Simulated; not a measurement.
# Y on Be(0001): the work function

The potential energy of an electron, averaged over planes parallel to the surface, for a clean slab of Be(0001) and one with Y on its upper face (PBE). Zero is each slab's Fermi level.

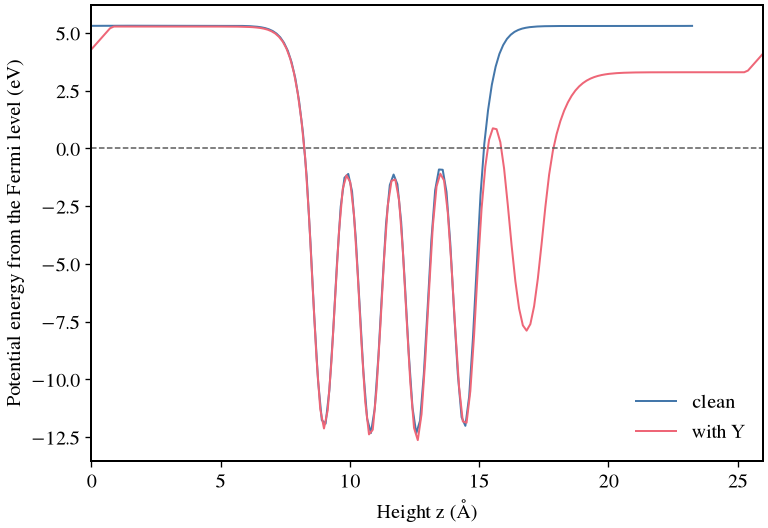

There is one Y atom to 18.2 Å² of surface. Y lowers the work function of the covered face from 5.30 to 3.29 eV; the bare lower face of the same slab stays at 5.27 eV. A drop means that the layer carries a dipole with its positive end outwards, of 0.20 e Å for each adsorbate. The slopes at the cell's edges are the counter-step of the dipole correction.

Values given without a source come from calculations.

Wall times of the underlying runs (PBE, cutoff 420 eV), all on 4 threads of Arm Neoverse N1, shared host:

| run | formula | atoms | k-mesh | wall time |
| --- | --- | --- | --- | --- |
| relaxation of atoms | Be | 4 | 15×15×1 | 9.8 s |
| relaxation of atoms and DOS | YBe16 | 17 | 8×8×1 | 4.9 min |
